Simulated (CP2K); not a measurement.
**AM1 run of SnNH4Cl (SMILES [NH2][SnH2][Cl])**

Aim: the energy change on altering one bond length of SnNH4Cl at AM1, from 2 runs. 

Program for the calculation: CP2K 2026.2.

3 further runs of the same task are left out: 2 that didn't finish, 1 set aside as unsound or not needed.

### 1 Starting point

The species is SnNH4Cl (7 atoms), meant as a singlet with charge 0. SMILES: `[NH2][SnH2][Cl]`. The coordinates come from a PBE0-D4/def2-TZVP relaxation. This is one conformer, not always the lowest.

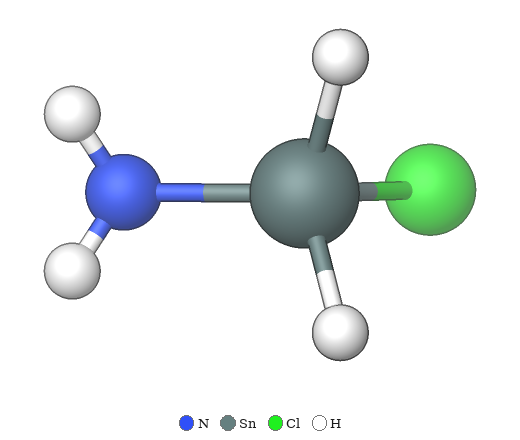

The structure, seen from a chosen angle (nitrogen blue, tin teal, chlorine green, hydrogen white).

### 2 The energy at AM1

Contents of calc.inp:

```
&global
  project_name calc
  run_type ENERGY
  print_level MEDIUM
&end global
&force_eval
  method QS
  &dft
    &qs
      method AM1
      eps_default 1.0E-10
      &se
        &coulomb
          cutoff [angstrom] 50
          rc_range [angstrom] 0
        &end coulomb
        &exchange
          cutoff [angstrom] 50
          rc_range [angstrom] 0
        &end exchange
      &end se
    &end qs
    ! isolated system
    &poisson
      periodic NONE
      poisson_solver ANALYTIC
    &end poisson
    &scf
      scf_guess ATOMIC
      eps_scf 1.0E-07
      max_scf 100
      added_mos 2
      &diagonalization
        algorithm STANDARD
      &end diagonalization
      &mixing
        method DIRECT_P_MIXING
        alpha 0.4
      &end mixing
    &end scf
    &print
      &moments
        periodic F
        reference COM
        max_moment 1
      &end moments
      &mo ON
        energies T
        occupation_numbers T
        ndigits 6
        &each
          qs_scf 0
        &end each
        add_last NUMERIC
      &end mo
      &hirshfeld OFF
      &end hirshfeld
    &end print
  &end dft
  ! structure
  &subsys
    &cell
      abc 15.8 15.1 15.6
      periodic NONE
    &end cell
    &coord
      N     -0.972800    -0.020100    -0.835200
      Sn     0.562300     0.041400     0.449100
      Cl     0.846400    -2.133500     1.251000
      H     -1.803500     0.485500    -0.566500
      H     -0.756400     0.165200    -1.803000
      H      0.172800     0.976800     1.814600
      H      2.012400     0.416800    -0.355700
    &end coord
    &topology
      &center_coordinates
      &end center_coordinates
    &end topology
  &end subsys
&end force_eval
```

Launch:

```sh
$ OMP_NUM_THREADS=1 cp2k.psmp calc.inp > calc.out
```

What it wrote:

```text
CP2K| version string:                                       CP2K version 2026.2
[...]
 GLOBAL| Method name                                                        CP2K
[...]
 GLOBAL| Run type                                                         ENERGY
[...]
                             - Atoms:                                          7
[...]
                             - Spherical basis functions:                     16
[...]
 Number of electrons:                                                         20
[...]
     1 P_Mix/Diag. 0.40E+00    0.0     0.81076443       -22.9243288300 -2.29E+01
[...]
    22 DIIS/Diag.  0.40E-07    0.0     0.00000005       -26.4303174590 -4.97E-14
  *** SCF run converged in    22 steps ***
  Core-core repulsion energy [eV]:                            803.84234091385645
  Core Hamiltonian energy [eV]:                             -1170.25240714245183
  Two-electron integral energy [eV]:                         -705.59089519548320
  Electronic energy [eV]:                                   -1523.04785474019332
  Total energy [eV]:                                         -719.20551382633698
  Atomic reference energy [eV]:                               719.20621827142691
  Heat of formation [kcal/mol]:                                 0.01624489097731
[...]
 SE_DIPOLE| Moment [Debye]          0.05196977      -4.00416107       1.07920038
 SE_DIPOLE| Derivative [a.u.]       0.00000000       0.00000000       0.00000000
 ENERGY| Total FORCE_EVAL ( QS ) energy [hartree]            -26.430317458957607
[...]
```

Wall time 0.24 s (1 thread of Arm Neoverse V2, shared host).

### 3 The distorted shape at the same level

Contents of run.inp:

```
&GLOBAL
    PROJECT_NAME run
    RUN_TYPE ENERGY
    PRINT_LEVEL MEDIUM
&END GLOBAL

&FORCE_EVAL
    METHOD QUICKSTEP
    &DFT
        CHARGE 0
        MULTIPLICITY 1
        &QS
            METHOD AM1
            EPS_DEFAULT 1.0E-10
            &SE
                &COULOMB
                    CUTOFF [angstrom] 50
                    RC_RANGE [angstrom] 0
                &END COULOMB
                &EXCHANGE
                    CUTOFF [angstrom] 50
                    RC_RANGE [angstrom] 0
                &END EXCHANGE
            &END SE
        &END QS
        &POISSON
            PERIODIC NONE
            POISSON_SOLVER ANALYTIC
        &END POISSON
        &SCF
            SCF_GUESS ATOMIC
            EPS_SCF 1.0E-07
            MAX_SCF 100
            ADDED_MOS 2
            &DIAGONALIZATION
                ALGORITHM STANDARD
            &END DIAGONALIZATION
            &MIXING
                METHOD DIRECT_P_MIXING
                ALPHA 0.4
            &END MIXING
        &END SCF
        &PRINT
            &MOMENTS
                PERIODIC F
                REFERENCE COM
                MAX_MOMENT 1
            &END MOMENTS
            &MO ON
                ENERGIES T
                OCCUPATION_NUMBERS T
                NDIGITS 6
                &EACH
                    QS_SCF 0
                &END EACH
                ADD_LAST NUMERIC
            &END MO
            &HIRSHFELD OFF
            &END HIRSHFELD
        &END PRINT
    &END DFT
    &SUBSYS
        &CELL
            ABC [angstrom] 16.1 15.1 15.6
            PERIODIC NONE
        &END CELL
        &COORD
            N     -0.723573    -0.171790    -0.915816
            Sn     0.811527    -0.110290     0.368484
            Cl     1.095627    -2.285190     1.170384
            H     -1.803500     0.485500    -0.566500
            H     -0.507173     0.013510    -1.883616
            H      0.422027     0.825110     1.733984
            H      2.261627     0.265110    -0.436316
        &END COORD
        &TOPOLOGY
            &CENTER_COORDINATES
            &END CENTER_COORDINATES
        &END TOPOLOGY
    &END SUBSYS
&END FORCE_EVAL
```

Launch:

```sh
$ OMP_NUM_THREADS=1 cp2k.psmp -i run.inp -o run.out
```

What it wrote:

```text
CP2K| version string:                                       CP2K version 2026.2
[...]
 GLOBAL| Method name                                                        CP2K
[...]
 GLOBAL| Run type                                                         ENERGY
[...]
                             - Atoms:                                          7
[...]
                             - Spherical basis functions:                     16
[...]
 Number of electrons:                                                         20
[...]
     1 P_Mix/Diag. 0.40E+00    0.0     0.81117980       -23.0429518295 -2.30E+01
[...]
    23 DIIS/Diag.  0.59E-07    0.0     0.00000005       -26.3791808979 -6.04E-14
  *** SCF run converged in    23 steps ***
  Core-core repulsion energy [eV]:                            790.89627453813171
  Core Hamiltonian energy [eV]:                             -1166.86197377337112
  Two-electron integral energy [eV]:                         -683.69663599555611
  Electronic energy [eV]:                                   -1508.71029177114929
  Total energy [eV]:                                         -717.81401723301758
  Atomic reference energy [eV]:                               719.20621827142691
  Heat of formation [kcal/mol]:                                32.10492118152497
[...]
 SE_DIPOLE| Moment [Debye]          0.33089585      -4.13096128       1.07909257
 SE_DIPOLE| Derivative [a.u.]       0.00000000       0.00000000       0.00000000
 ENERGY| Total FORCE_EVAL ( QS ) energy [hartree]            -26.379180897853082
[...]
```

Wall time 0.24 s (1 thread of Arm Neoverse V2, shared host).

### 4 Summary of results

Level: AM1.

| quantity | value |
| --- | --- |
| first shape: total energy | -26.43032 Eh |
| first shape: dipole moment | 4.15 D |
| first shape: HOMO energy | -10.10 eV |
| first shape: LUMO energy | -1.11 eV |
| first shape: HOMO–LUMO gap | 8.99 eV |
| first shape: heat of formation | 0.0 kcal/mol |
| distorted shape: total energy | -26.37918 Eh |
| distorted shape: dipole moment | 4.28 D |
| distorted shape: HOMO energy | -9.94 eV |
| distorted shape: LUMO energy | -1.09 eV |
| distorted shape: HOMO–LUMO gap | 8.85 eV |
| distorted shape: heat of formation | 32.1 kcal/mol |
| energy change with the N1–H4 bond stretched from 1.009 to 1.312 Å | 1.391 eV |

**Reading.** With the N1–H4 bond stretched from 1.009 to 1.312 Å the energy rises by 1.39 eV (134 kJ/mol). The first shape isn't relaxed at this level, so the change isn't measured from a minimum.
